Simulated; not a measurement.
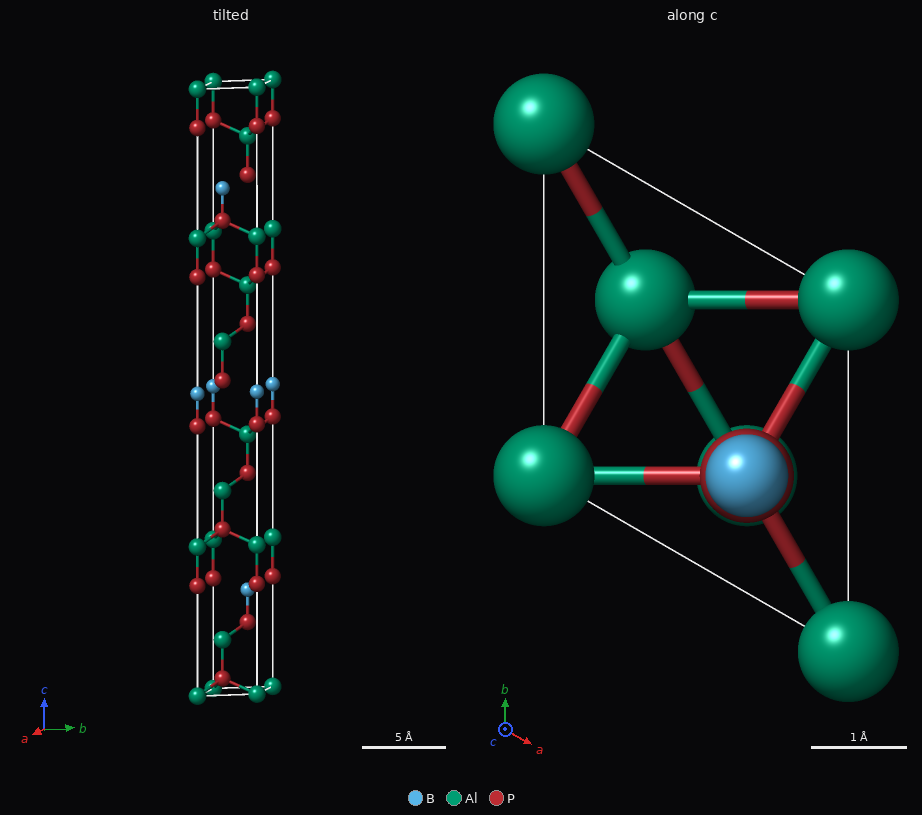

The figure gives a ball-and-stick picture of the atoms, viewed slightly off an axis and along the c axis. The wireframe shows the conventional unit cell.

Al₃BP₄, space group R3m (No. 160), a = 3.717 Å, b = 3.717 Å, c = 36.913 Å, α = 90.00°, β = 90.00°, γ = 120.00°. Provenance: a structure type filled with these elements by a generator (whether the compound takes this form wasn't checked). Earlier steps of the study, as a rule a relaxation of our own, may have changed the cell and positions, so they can lie some per cent off the listed ones. A calculation with the program used it as input.

This one geometry was computed with an electronic-structure code (DFT, plane waves, PAW) at four levels of theory: PBE, r2SCAN, HSE06 and PBE0. It was relaxed beforehand with r2SCAN.

### Which level gives the highest pressure at this volume, and what does that say about its equilibrium volume?

Highest: PBE (1.3 GPa), which points to the largest equilibrium volume. Lowest, with the smallest volume: r2SCAN (0.0 GPa), HSE06 (-0.2 GPa) and PBE0 (-0.4 GPa). Levels within 0.5 GPa of each other can't be told apart.

### How does the band gap change with the level of theory?

PBE: a gap of 1.18 eV, direct; r2SCAN: a gap of 1.43 eV, direct; HSE06: a gap of 1.89 eV, indirect; PBE0: a gap of 2.59 eV, indirect.

### Collect the results in a table.

| level | cutoff (eV) | k-mesh of the run's cell | gap (eV) | pressure (GPa) |
| --- | --- | --- | --- | --- |
| PBE | 420 | 8×8×8 | 1.18 | 1.3 |
| r2SCAN | 500 | 8×8×8 | 1.43 | 0.0 |
| HSE06 | 420 | 4×4×4 | 1.89 | -0.2 |
| PBE0 | 420 | 4×4×4 | 2.59 | -0.4 |

Gaps are taken on the k-mesh, the band path or extra points of each run.

Wall times with 8 atoms in the input: PBE band structure, 13 s; r2SCAN single point, 22 s; HSE06 single point, 3.3 min; PBE0 single point, 3.6 min. They ran on 4 threads of Intel Xeon at 2.5 GHz (Skylake/Cascade Lake). Launch command: `dft run input.yaml --threads 4 --pin off --max-ram 6451MiB --backend cpu --events-out ev --progress --plain --runs-dir out`. Each time covers all that its run computed. The hosts were shared, and the program was a development build.
